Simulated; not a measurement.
# Structure of Hf

Hf, hexagonal, space group P6₃/mmc (No. 194), with a = 3.205 Å and c = 5.064 Å. This is the relaxed structure, by PBE.

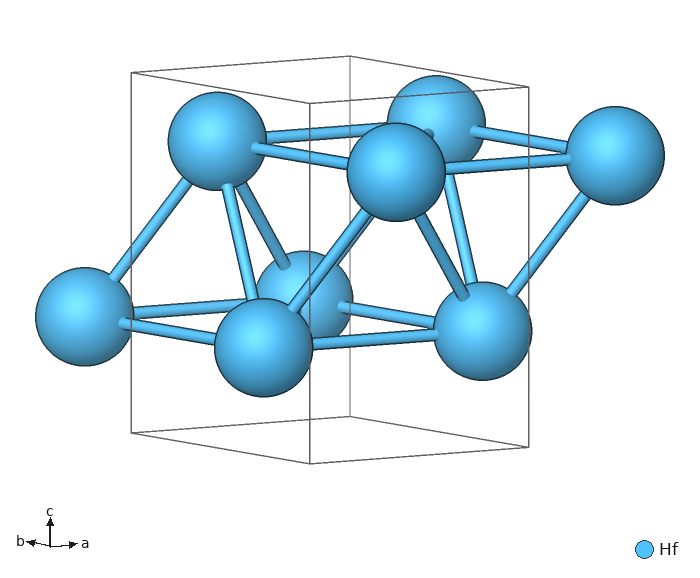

The frame is the conventional cell.

Around each Hf lie twelve Hf, at the corners of an anticuboctahedron, 3.14–3.21 Å away.

The conventional cell holds 2 formula units in 45.0 Å³, which makes a density of 13.16 g/cm³.

Run time: 48 s on 4 threads of Arm Neoverse V2, shared host (cell relaxation, PBE, Hf, 2 atoms, k-mesh 14×14×8, cutoff 420 eV).
